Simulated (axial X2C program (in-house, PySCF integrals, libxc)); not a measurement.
Relativistic diatomic calculation, with input and output: AtCa

AtCa, single determinant with Ω = 1/2. The distance is the PBE0 minimum at charge 0. Computed at this level: expectation values, HF and Kohn-Sham, two-component X2C with atomic mean-field Coulomb and Gaunt terms, At dyall-cv3z, Ca dyall-cv3z (cores contracted) (axial X2C program (in-house, PySCF integrals, libxc)).

Input:
```
{"zs": [85, 20], "q": 0, "bas": ["dyall-cv3z", "dyall-cv3z"], "r0": 3.18, "levels": ["PBE0", "HF", "LDA", "TPSSh", "B3LYP"], "nst": 3}
```

The line is the task of a batch: nuclear charges, charge, bases, the levels to run, a first guess of the distance and further settings. This report covers the levels named above. The log is that of the reference distance, started from orbitals converged before.

Launched within a batch (the task file carries these settings):
```bash
python <driver script> task.json out
```

Output:
```
two-component X2C + atomic mean field  PBE0
basis functions 253  fitting functions 1161  grid points 5802
iter        total energy     max residual
   1     -23564.950227793     2.94e-05
   2     -23564.950227793     2.07e-06
converged
one-electron -32754.36259596  Coulomb 9363.15534945  exact exchange -112.58604594  xc functional -344.76654925  nuclear repulsion 306.71710145  atomic mean-field constant -23.10748753
```

Expectation values by level of theory:

```tsv
quantity	PBE0	HF	LDA	TPSSh	B3LYP
effective field for an electron dipole moment (GV/cm)	9.05	8.60	8.63	8.23	8.92
field gradient at the first nucleus (a.u.)	2.70	1.69	2.74	2.76	2.54
field gradient at the second nucleus (a.u.)	−0.628	−0.789	−0.550	−0.595	−0.611
A∥/gI, first nucleus (MHz)	370	300	471	355	392
A∥/gI, second nucleus (MHz)	1090	1030	1210	1020	1190
```

Each column comes from one determinant, in a basis with contracted cores. The spread over the levels shows only part of the uncertainty.

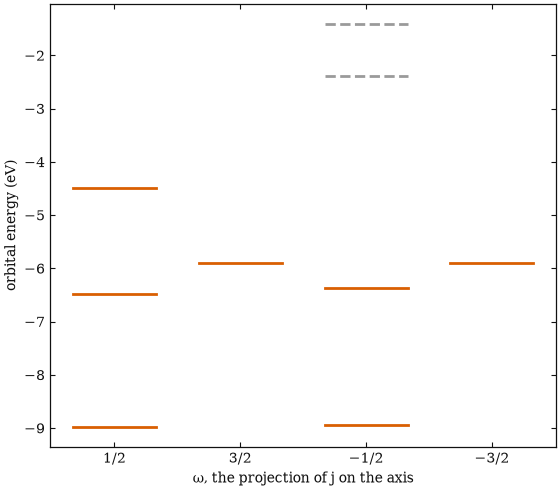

Fig. 1: Orbital energies (PBE0) near the frontier at 2.93 Å, filled (solid) and empty (dashed). The highest filled spinor (1/2; 67 % Ca s, 20 % Ca p) lies at −4.49 eV, the lowest empty one (−1/2; 76 % Ca s, 11 % Ca p) at −2.40 eV.

Key numbers:

- outcome: converged
- hardware: 1 thread of Intel Xeon (Granite Rapids), 64 GiB of memory available, shared host
- wall time: 5.7 s
- peak memory: 0.58 GiB
